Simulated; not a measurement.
# Run report: YbS, single-point calculation

- system: YbS (Fm-3m, 2 atoms in the cell)
- method: DFT, r2SCAN, plane waves, PAW, Ueff = 6 eV on Yb f, no spin polarisation

The structure was built on a prototype by a generator; it need not be a known phase. Figures and captions count atoms from 1; the log counts them from 0 in places.

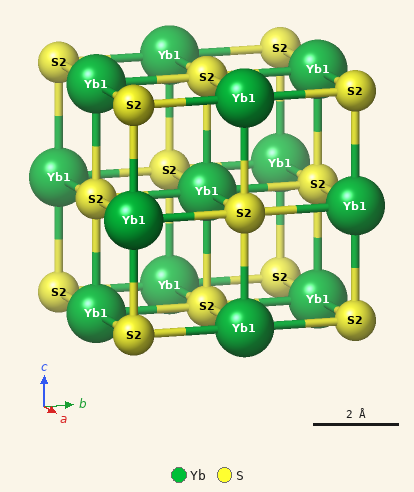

*The structure as given in the input (ball-and-stick view of the cell 4 times as large as that of the calculation, set on its symmetry axes, seen slightly off an axis; atoms are numbered from 1 in the order of the input).*

Near neighbours in the crystal (not all of them lie inside the picture): Yb has 6 S at 2.78 Å; S has 6 Yb at 2.78 Å.

Results in brief:

| quantity | value |
| --- | --- |
| outcome | converged |
| space group (tolerance 0.01 Å) | Fm-3m (225) |
| electrons treated | 30 |
| free energy | −14716.2193 eV |
| Fermi energy | 12.029 eV |
| gap on the k-point mesh | 0.79 eV |
| pressure | 4.38 GPa |
| largest force (length of the vector) | under 0.001 eV/Å |
| hardware | 4 threads of Arm Neoverse V2, 24 GiB of memory available, shared host |
| wall time | 2.6 s (CPU time 9.2 s) |
| peak memory | 0.46 GiB |

Notes:

Settings chosen away from the usual ones: basis.xc_grid = 3, hamiltonian.hubbard = {"sites": [{"species": "Yb", "l": "f", "u_eff": 6.0}], "double_counting": "fll"}, scf.mixing.algorithm = "msr1", scf.mixing.beta = 0.2, scf.mixing.ndim = 8. DFT+U on an f shell has many self-consistent states, and spin–orbit coupling is left out here.

Input:
```yaml
crystal:
  lattice:
    - [0.0, 2.7792982078, 2.7792982078]
    - [2.7792982078, 0.0, 2.7792982078]
    - [2.7792982078, 2.7792982078, 0.0]
  atoms:
    - { symbol: Yb, position: [0.5, 0.5, 0.5] }
    - { symbol: S, position: [0.0, 0.0, 0.0] }
basis:
  ecutwfc: 500
  ecutrho_ratio: 4
  xc_grid: 3
kpoints:
  mp_grid: { grid: [10, 10, 10] }
hamiltonian:
  xc: r2scan
  hubbard: { sites: [{ species: Yb, l: f, u_eff: 6.0 }], double_counting: fll }
scf:
  occupations: { method: gaussian, width: 0.05 }
  mixing: { algorithm: msr1, beta: 0.2, ndim: 8 }
output:
  forces: true
  stress: true
  write_density: true
  write_potential: true
  elf: true
  volumetric_format: npy
```

Run as:
```bash
dft run input.yaml --threads 4 --pin off --max-ram 7168MiB --backend cpu --events-out ev --progress --plain --runs-dir out
```

What the program printed:
```
Yb: projections on atomic orbitals take those of the free atom [Kr 4d10] 4f14 5s2 5p6 5d0 6s2, of charge +0.00 (hamiltonian.pseudopotentials.projection_atoms); the dataset's partial waves leave at most 1.5e-4 of an orbital's norm unspanned inside its sphere
S: projections on atomic orbitals take those of the free atom [Ne] 3s2 3p4, of charge +0.00 (hamiltonian.pseudopotentials.projection_atoms); the dataset's partial waves leave at most 1.6e-7 of an orbital's norm unspanned inside its sphere
Engine: dft, aarch64-unknown-linux-gnu
Pseudopotentials: kind: paw
Pseudopotential: Yb, paw, valence charge 24, recommended cutoff 500 eV (meta_gga), Yb.paw
Pseudopotential: S, paw, valence charge 6, recommended cutoff 500 eV (meta_gga), S.paw
Functional definition: r2SCAN
  parameter k0 = 0.174
  parameter k1 = 0.065
  parameter a1 = 4.9479
  exchange = r2scan_x(k0 = k0, k1 = k1, a1 = a1)
  correlation = r2scan_c
Crystal: 2 atoms, lattice volume = 42.937 Å³
Basis set: ecut = 500 eV, 1067 PW (Γ), exchange–correlation on 90×90×90 points (27 copies of the dense FFT grid, shifted against one another)
Bands: 19, of which v1, the nominal top of the filled ones, is band 15 counted from 1 (14 counted from 0)
Symmetry: 48 space group operations
Space group: Fm-3m (ITA 225), of the structure as read, at distance tolerance 3.5e-5 Å
k-points: 47 of 1000
Non-local potential: Yb, projectors of the file, l = 0: 3, l = 1: 2, l = 2: 2, l = 3: 3
Non-local potential: S, projectors of the file, l = 0: 2, l = 1: 2, l = 2: 2
PAW form: soft (Blöchl's): semilocal exchange-correlation on the pseudo side does not see the compensation charge
PAW frozen core: Yb, regenerated for the run's functional (the file was generated under x = pbe(κ = 0.804, μ = 0.2195149727645171), c = pbe(β = 0.06672455060314922))
PAW frozen core: S, regenerated for the run's functional (the file was generated under x = pbe(κ = 0.804, μ = 0.2195149727645171), c = pbe(β = 0.06672455060314922))
PAW one-centre angular grid: Yb, 2702 points (default); XC on 160 Gauss nodes
PAW one-centre angular grid: S, 302 points (default); XC on 160 Gauss nodes
Initial density: superposition of atomic densities (chi_scale 0.1, normalization cell)
Initial wavefunctions: pseudopotential atomic-orbital guess
Functional: x = r2scan, c = r2scan; τ floored in thin density (d = 2e-4 eV/Å³)
SCF iter   1: F=—  HF=-14716.399385 eV  |F-HF|=—  |Δ(HF+E_count)|=         —  Δρ=5.79e-2  dr2=1.44e0  dr2_τ=2.70e-2  ethr=3.10e-3  ⟨swp⟩=5.2  Hψ=4445  notcnv=0
preconditioner: auto → none  [insulator: Δε(μ)=1.775 eV  Ē_g=12.954 eV  σ=0.050 eV  W_gap=1.00  n_scr=14 (ndim 8)  ℏωp=30.0 eV  f_vac=0.000  D(μ)=0.00/eV (n_scr^D=0)  ε∞_Penn≈6.4]
SCF iter   2: F=—  HF=-14716.121917 eV  |F-HF|=—  |Δ(HF+E_count)|=   2.77e-1  Δρ=2.75e-2  dr2=4.13e-1  dr2_τ=1.92e-2  ethr=3.10e-3  ⟨swp⟩=3.9  Hψ=2273  notcnv=0
SCF iter   3: F=—  HF=-14716.189961 eV  |F-HF|=—  |Δ(HF+E_count)|=   6.80e-2  Δρ=1.54e-2  dr2=1.06e-1  dr2_τ=2.58e-3  ethr=1.38e-3  ⟨swp⟩=2.5  Hψ=1916  notcnv=0
SCF iter   4: F=—  HF=-14716.216982 eV  |F-HF|=—  |Δ(HF+E_count)|=   2.70e-2  Δρ=4.72e-3  dr2=6.51e-3  dr2_τ=4.19e-4  ethr=3.54e-4  ⟨swp⟩=2.0  Hψ=1596  notcnv=0
SCF iter   5: F=—  HF=-14716.219141 eV  |F-HF|=—  |Δ(HF+E_count)|=   2.16e-3  Δρ=8.17e-4  dr2=2.63e-4  dr2_τ=1.05e-5  ethr=2.17e-5  ⟨swp⟩=2.0  Hψ=1550  notcnv=0
SCF iter   6: F=—  HF=-14716.219280 eV  |F-HF|=—  |Δ(HF+E_count)|=   1.39e-4  Δρ=1.74e-4  dr2=1.07e-5  dr2_τ=3.16e-6  ethr=8.76e-7  ⟨swp⟩=2.0  Hψ=1234  notcnv=0
SCF iter   7: F=—  HF=-14716.219277 eV  |F-HF|=—  |Δ(HF+E_count)|=   3.50e-6  Δρ=1.94e-5  dr2=6.18e-8  dr2_τ=7.11e-8  ethr=3.33e-10  ⟨swp⟩=9.4  Hψ=8434  notcnv=0
SCF iter   8: F=-14716.219277 eV  HF=-14716.219277 eV  |F-HF|=5.20e-10  |Δ(HF+E_count)|=   1.04e-7  Δρ=3.67e-6  dr2=2.27e-9  dr2_τ=2.06e-9  ethr=2.06e-10  ⟨swp⟩=7.4  Hψ=6364  notcnv=0
SCF 1 converged in 8 iterations: F = -14716.219277 eV  dr2 = 2.27e-9
  greatest PAW one-centre occupation: 0.996 electrons in one spin orbital (limit 2), on the Yb atom at site 0 (counted from 0), in its partial waves of l = 0
```

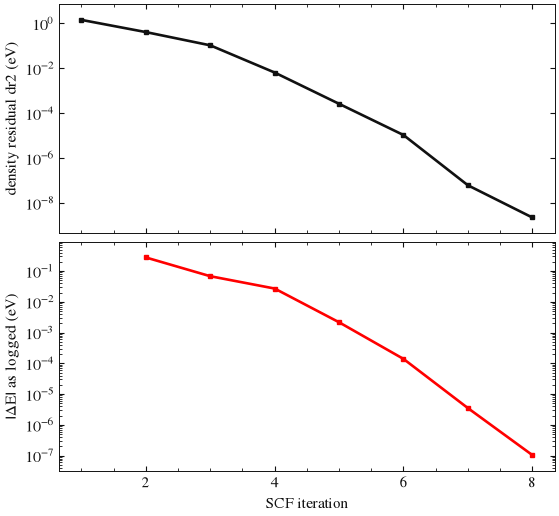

*Convergence of the self-consistent field: density residual dr2 and size of the energy change against the SCF iteration.*

The residual falls at every step.

```
SCF converged after 8 iterations
Free energy (F): -14716.219277 eV
Harris-Foulkes:  -14716.219277 eV  (|F-HF|=5.20e-10)
Internal energy: -14716.219277 eV  (E = F + TS)
E sigma→0 (E₀):  -14716.219277 eV
Fermi energy:    12.029068 eV
--- Per-component energies (eV) ---
  E_band       = 53.285136
  E_kinetic    = 465.184024
  E_local      = -6232.634027  (includes V_loc(G=0)·N_el)
  E_nonlocal   = 584.860812
  E_hartree    = 2741.056734
  E_xc         = -254.239752
  E_vxc        = -325.650978  (∫ρ·V_xc dr)
  E_hubbard    = 0.182856  (on-site DFT+U / exact-exchange correction)
  E_vhub       = -41.450650  (the Hubbard potential's part of the band-sum identity)
  E_paw        = -7980.447583  (= ΣΔE_a)
  E_vpaw       = 102.525961  (= ΣTr[D̂ρ^β])
  E_aug_tail   = 0.000003  (compensation charges beyond the density's cutoff)
  E_vtau       = 18.333222  (kinetic-family band-sum trace: ∫τ·v_τ [+ j·A + Jᵃ·Aᵃ] dr)
  E_ewald      = -4040.921783
  E_core_change = 0.739440  (= ΣΔE_core)
  E_smearing   = -0.000000  (= −TS)
  E_closure    = -0.000000  (closes the sum)
  Σ components = -14716.219277   (vs F -14716.219277, Δ=0.00e0)
--- Forces (eV/Å), atoms counted from 1 ---
  atom   1  Yb     0.00000000    -0.00000000    -0.00000000
  atom   2  S     -0.00000000     0.00000000    -0.00000000
  max |Σ_I F_I| component: 9.05e-29 eV/Å
--- Stress (GPa, compression-positive) ---
        4.376086      -0.000000       0.000000
       -0.000000       4.376086      -0.000000
       -0.000000       0.000000       4.376086
  P = ⅓ Tr σ = 4.3761 GPa (43.761 kbar)
--- Band table (eV; the first three rows and the last of 47) ---
  k-point 0: bands = ["-39.3234", "-11.2094", "-11.2094", "-11.2094", "-2.1732", "9.3903", "9.3903", "9.3903", "10.7818", "10.9413", "10.9413", "10.9413", "11.6330", "11.6330", "11.6330", "14.8307", "14.8307", "14.8307", "14.9779"]
  k-point 1: bands = ["-39.3226", "-11.2422", "-11.2116", "-11.2116", "-2.0672", "9.0543", "9.3071", "9.3071", "10.7873", "10.9272", "10.9272", "10.9417", "11.4118", "11.4833", "11.4833", "14.8674", "15.0607", "15.0607", "15.5925"]
  k-point 2: bands = ["-39.3203", "-11.3260", "-11.2175", "-11.2175", "-1.7813", "8.2200", "9.0819", "9.0819", "10.7990", "10.8930", "10.8930", "10.9428", "11.1424", "11.2189", "11.2189", "14.9869", "15.6701", "15.6701", "16.9231"]
  k-point 46: bands = ["-39.3117", "-11.3935", "-11.3505", "-11.3216", "-1.2262", "8.0767", "8.0885", "8.4049", "10.8496", "10.8769", "10.8828", "10.9051", "10.9191", "10.9204", "11.0328", "14.8319", "16.8274", "17.0901", "19.0194"]
Occupation matrices written to [file]
```

File rho_z.tsv:
```
# z_ang	rho[e/angstrom^3]
# format = dft-planar-average/11
# lattice	0.000000000	2.779298208	2.779298208
# lattice	2.779298208	0.000000000	2.779298208
# lattice	2.779298208	2.779298208	0.000000000
# sites	2
# site	70	2.779298208	2.779298208	2.779298208
# site	16	0.000000000	0.000000000	0.000000000
0.000000	3.205389e-1
0.131017	3.214550e-1
0.262035	3.227582e-1
0.393052	3.212703e-1
0.524069	3.148124e-1
0.655087	3.048723e-1
0.786104	2.980121e-1
0.917122	3.063064e-1
1.048139	3.479079e-1
1.179156	4.470273e-1
1.310174	6.291333e-1
1.441191	9.070480e-1
1.572208	1.260948e0
1.703226	1.626281e0
1.834243	1.906349e0
1.965261	2.011860e0
2.096278	1.906349e0
2.227295	1.626281e0
2.358313	1.260948e0
2.489330	9.070480e-1
2.620347	6.291333e-1
2.751365	4.470273e-1
2.882382	3.479079e-1
3.013400	3.063064e-1
3.144417	2.980121e-1
3.275434	3.048723e-1
3.406452	3.148124e-1
3.537469	3.212703e-1
3.668486	3.227582e-1
3.799504	3.214550e-1
```

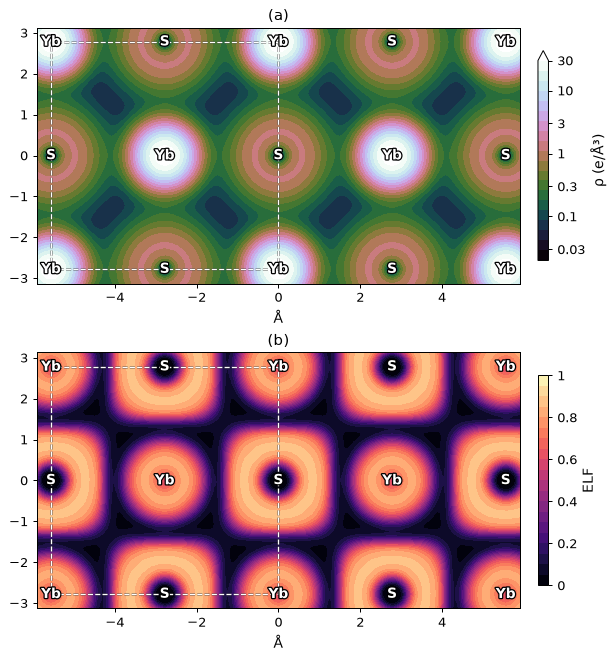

*(a) valence electron density; (b) electron localisation function on the (010) plane of the conventional cell.*

Away from the nuclei the density in this plane falls to 0.07 e/Å³ at its lowest. The strong features right at Yb lie inside the PAW spheres (semicore, d or f shells) and say nothing about bonding. Core electrons are frozen (PAW), so the fields are smoothed inside the atomic spheres.

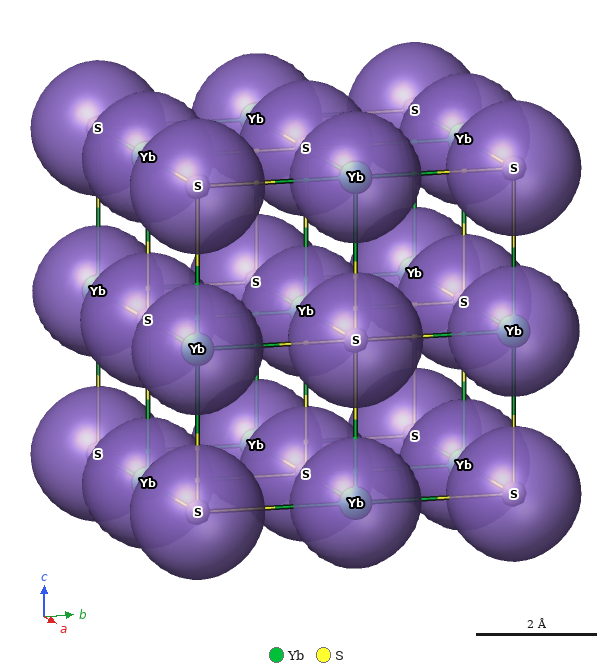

*Isosurface of the valence charge density (pseudo) at 0.4 e/Å³ (purple), seen slightly off an axis. Sticks mark near contacts. The outline is the cell set on symmetry axes.*

At this value the density breaks into separate islands; it holds about 85 % of the electrons treated as valence (semicore included). It is pinched off along the Yb–S (2.78 Å) contacts. On the grid the lowest density along these lines, outside the cores, is 0.25 e/Å³ (Yb–S, 2.78 Å).
